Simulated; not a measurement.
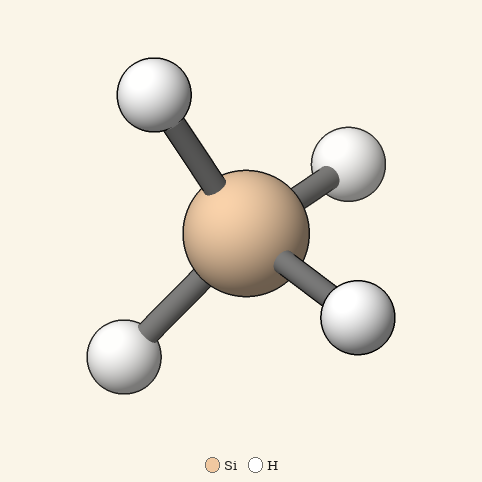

Identify the structure.

It has 5 atoms: 1 silicon and 4 hydrogen (SiH₄). The point group is Td. Coordination: 1 Si tetrahedral.

The parts below concern this one geometry. Atoms keep their numbers from picture to picture. The computed structure is the end point of a PBE0-D4/def2-TZVP optimisation.

### Shape

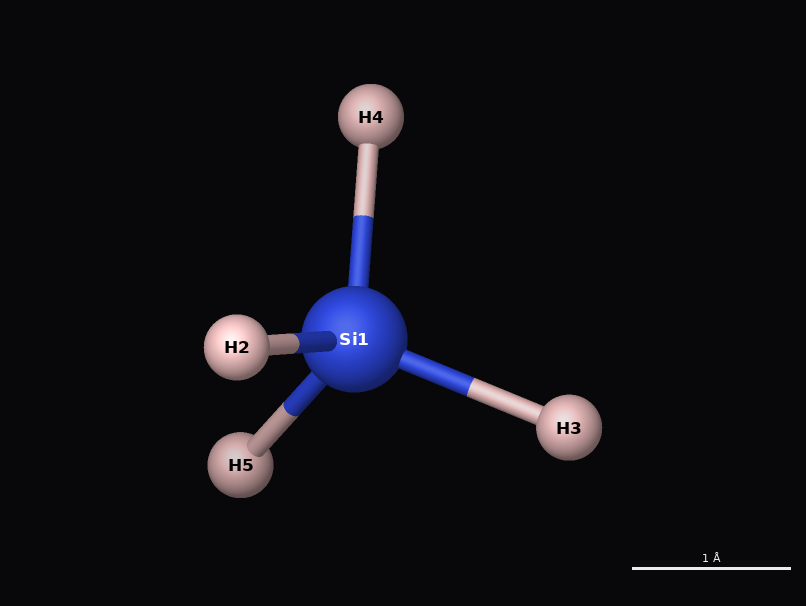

Estimate the angles H2–Si1–H3.

| angle | degrees |
| --- | --- |
| H2–Si1–H3 | 109.5 |

### Electronic properties

Level of theory: RKS PBE0-D4/def2-TZVPP.

Predict the main results.

- HOMO energy (Kohn–Sham orbital): −9.86 eV
- LUMO energy (Kohn–Sham orbital): 1.06 eV
- HOMO–LUMO gap: 10.92 eV

### Vibrations

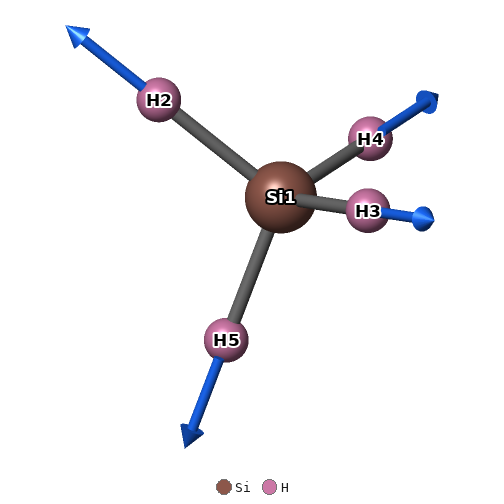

The arrows show one normal mode. Harmonic vibrations computed with RKS PBE0-D4/def2-TZVP at a stationary point of the same level.

What kind of motion is it?

Mostly in-phase stretching of 4 Si–H bonds.

Estimate its harmonic wavenumber.

2235 cm⁻¹; it is mode 6 of 9 counted from the lowest.

### Thermal motion

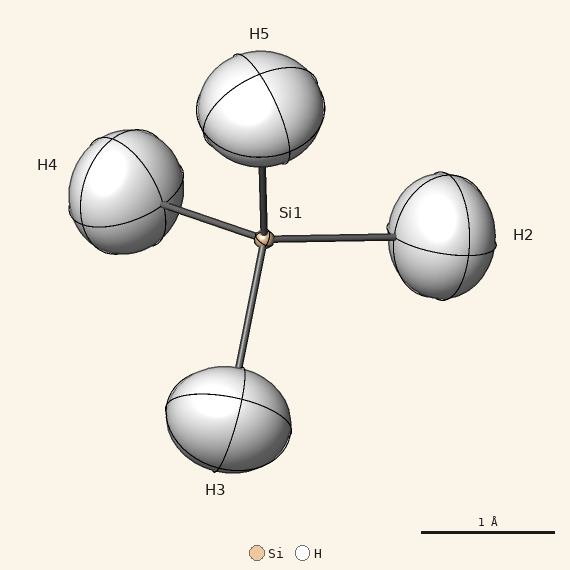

Displacement ellipsoids at the 50 % level, enlarged 3 times, from the internal vibrations of the free molecule (harmonic, no overall translation or rotation; no half-axis is drawn under 0.075 Å). Vibrations computed with RKS PBE0-D4/def2-TZVP. Temperature: 200 K.

Which atom moves most?

H2, H3, H4, H5, with U_eq = 0.0095 Å².

List U_eq and the three principal root-mean-square amplitudes for each kind of atom.

```
          atom  U_eq (Å²)   rms amplitudes (Å)
           Si1    0.00007  0.008, 0.008, 0.008
H2, H3, H4, H5     0.0095  0.085, 0.103, 0.103
```

Wall times with 5 atoms in the input: PBE0-D4/def2-TZVPP, 0.25 s; PBE0-D4/def2-TZVP relaxation, 0.9 s; PBE0-D4/def2-TZVP vibrational analysis, 3.9 s. They ran on 4 threads of Arm Neoverse V2. Launch command: `dft run in.yaml --threads 4 --pin off --events-out ev --progress --plain --max-ram 9574MiB`. Each time covers all that its run computed. The hosts were shared, so the times are rough. The program was a development build.
